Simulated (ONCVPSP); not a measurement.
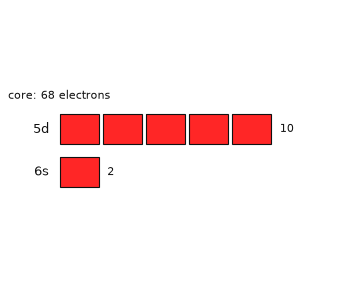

Figure 1. The valence shells of the reference configuration: a box for each of the 2l + 1 orbitals, shaded by the share of the shell that is filled, with the electron count at the right.

**Pb: pseudopotential generation**

- system: lead (Pb, Z = 82), core [Xe] 4f14, reference valence 5d10 6s2 (an ion of charge +2), valence charge 14.
- method: ONCV potential, LDA (Perdew-Wang 92), scalar-relativistic, made with ONCVPSP 4.0.1

## The input
```
# ATOM AND REFERENCE CONFIGURATION
# atsym  z   nc   nv     iexc    psfile
  Pb 82.00   12    2  -001012      upf
#
#   n    l    f
    1    0    2.00
    2    0    2.00
    2    1    6.00
    3    0    2.00
    3    1    6.00
    3    2   10.00
    4    0    2.00
    4    1    6.00
    4    2   10.00
    4    3   14.00
    5    0    2.00
    5    1    6.00
    5    2   10.00
    6    0    2.00
#
# PSEUDOPOTENTIAL AND OPTIMIZATION
# lmax
    2
#
#   l,   rc,      ep,       ncon, nbas, qcut
    0    2.00    0.00    4    9    3.30
    1    1.55    0.08    4    8    5.40
    2    1.30    0.00    4    8    7.30
#
# LOCAL POTENTIAL
# lloc, lpopt,  rc(5),   dvloc0
    4    5    0.90    3.00
#
# VANDERBILT-KLEINMAN-BYLANDER PROJECTORs
# l, nproj, debl
    0    3    0.60
    1    2    2.80
    2    2    1.30
#
# MODEL CORE CHARGE
# icmod, fcfact, rcfact
    0    0.00    0.00
#
# LOG DERIVATIVE ANALYSIS
# epsh1, epsh2, depsh
   -3.00    5.00    0.02
#
# OUTPUT GRID
# rlmax, drl
    6.00    0.01
#
# TEST CONFIGURATIONS
# ncnf
    4
# nvcnf
#   n    l    f
    3
    5    2   10.00
    6    0    2.00
    6    1    2.00
#
    3
    5    2   10.00
    6    0    2.00
    6    1    1.00
#
    2
    5    2   10.00
    6    0    1.00
#
    3
    5    2   10.00
    6    0    2.00
    6    1    1.50
#
```

Hardware: 1 CPU thread, shared host.

Launched with:
```bash
oncvpsp.x < Pb.dat > Pb.out
```

## The program's output (extracts)
```
ONCVPSP  (Optimized Norm-Conservinng Vanderbilt PSeudopotential)
scalar-relativistic version 4.0.1

#   n    l    f        energy (Ha)
    1    0    2.00    -3.2371142E+03
    2    0    2.00    -5.7955133E+02
    2    1    6.00    -4.9732344E+02
    3    0    2.00    -1.3958218E+02
    3    1    6.00    -1.1601257E+02
    3    2   10.00    -9.1954144E+01
    4    0    2.00    -3.2055086E+01
    4    1    6.00    -2.4330281E+01
    4    2   10.00    -1.5393537E+01
    4    3   14.00    -5.5193279E+00
    5    0    2.00    -5.9288917E+00
    5    1    6.00    -3.7802300E+00
    5    2   10.00    -1.3991892E+00
    6    0    2.00    -1.0243512E+00

Reference configufation results
  iterations    21
  all-electron total energy (Ha)   -2.08699367D+04

Begin loop to  construct optimized pseudo wave functions
and semi-local pseudopoentials for all angular momenta

WARNING wellstate: negative energy specified for n= 7 l=  0
WARNING scattering state with energy  0.25000000
WARNING will be used for the first projector

   Wellstate for l =  0  n =  8
     eigenvalue =   0.2500
     asymptotic potential =   0.7500
     half-point radius =  6.4481

   Wellstate for l =  0  n =  8
     eigenvalue =   0.8500
     asymptotic potential =   1.3500
     half-point radius =  4.4261

Calculating optimized projector #   1

 for l=   0

    Fraction of norm inside rc  0.442930
    Optimizing pswf for qcut=   3.29 a_B^-1,  ecut=   5.42 Ha
    Residual kinetic energy error=  3.35D-03 Ha

    Energy error per electron        Cutoff
         Ha          eV             Ha
         0.01000     0.27211        4.50
         0.00100     0.02721       10.75
         0.00010     0.00272       50.70
         0.00001     0.00027       60.31

Calculating optimized projector #   2

 for l=   0

    Fraction of norm inside rc  0.070371
    Optimizing pswf for qcut=   3.29 a_B^-1,  ecut=   5.42 Ha
    Residual kinetic energy error=  2.70D-03 Ha

    Energy error per electron        Cutoff
         Ha          eV             Ha
         0.01000     0.27211        4.32
         0.00100     0.02721        7.46
         0.00010     0.00272       33.40
         0.00001     0.00027       74.70

Calculating optimized projector #   3

 for l=   0

    Fraction of norm inside rc  0.080770
    Optimizing pswf for qcut=   3.29 a_B^-1,  ecut=   5.42 Ha
    Residual kinetic energy error=  6.67D-03 Ha

    Energy error per electron        Cutoff
         Ha          eV             Ha
         0.01000     0.27211        5.11
         0.00100     0.02721        9.95
         0.00010     0.00272       33.23
         0.00001     0.00027       92.43

   Wellstate for l =  1  n =  7
     eigenvalue =   0.0800
     asymptotic potential =   0.5800
     half-point radius =  4.7023

   Wellstate for l =  1  n =  8
     eigenvalue =   2.8800
     asymptotic potential =   3.3800
     half-point radius =  3.0996

Calculating optimized projector #   1

 for l=   1

    Fraction of norm inside rc  0.041459
    Optimizing pswf for qcut=   5.39 a_B^-1,  ecut=  14.52 Ha

optimize: ERROR ps0norm > uunorm, code will stop
```

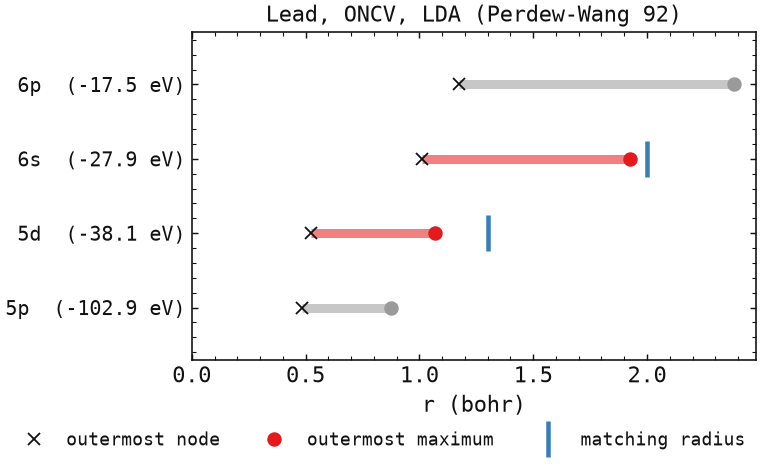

Figure 2. Outer shells of the all-electron reference atom: each bar runs from the outermost node (or the nucleus) to the outermost maximum of u(r); the tick is the radius chosen for the pseudo-wave. Shells without a tick have no pseudo-wave of their own. Levels, nodes and maxima are from ld1.x, scalar-relativistic.

- Radii against the shells: 5d: 1.30 bohr, outside the maximum; 6s: 2.00 bohr, outside the maximum.

## Outcome

```tsv
quantity	value
outcome	ended with an error
wall time	1.1 s
```

## What went wrong

The generator stopped with the message “optimize: ERROR ps0norm > uunorm, code will stop”. In words: the continuity conditions at rc already need more norm inside rc than the all-electron wave has, so norm conservation cannot be met. It was at work on the p channel when it stopped.
